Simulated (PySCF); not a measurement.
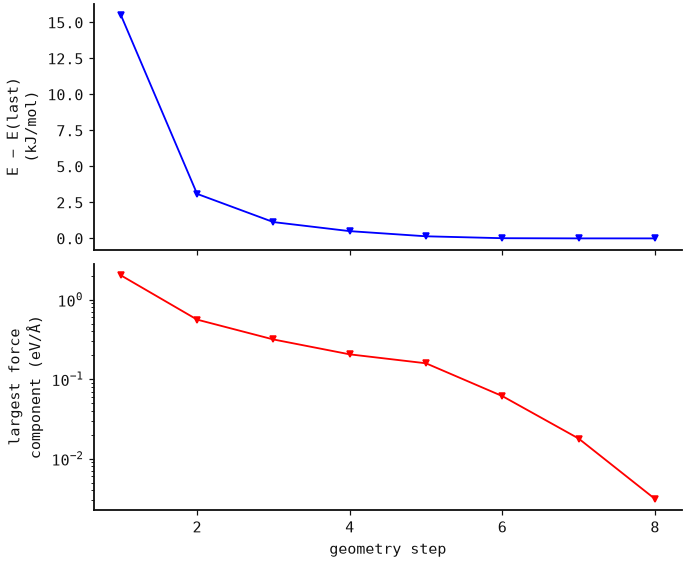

History of a geometry optimisation. The start has point group Cs, which is kept. A held symmetry can leave a saddle point.

The run: IOOH molecule, by PySCF, RKS-based PBE0, I def2-TZVP with ECP28, O def2-TZVP, H def2-TZVP; non-relativistic Hamiltonian with scalar-relativistic core potentials; density fitting.

How did the optimisation end?

Answer. The optimisation met its thresholds at geometry 8, counting the start as the first. The energy fell by about 16 kJ/mol from the first step to the last. The largest force component goes from about 2 eV/Å at the start to 3 × 10⁻³ eV/Å at the end.

By which step was nine tenths of the energy gained?

Answer. By step 3 of 8.

The PySCF run behind this (4 atoms in its input) needed 11 s on 4 threads (processor not recorded).
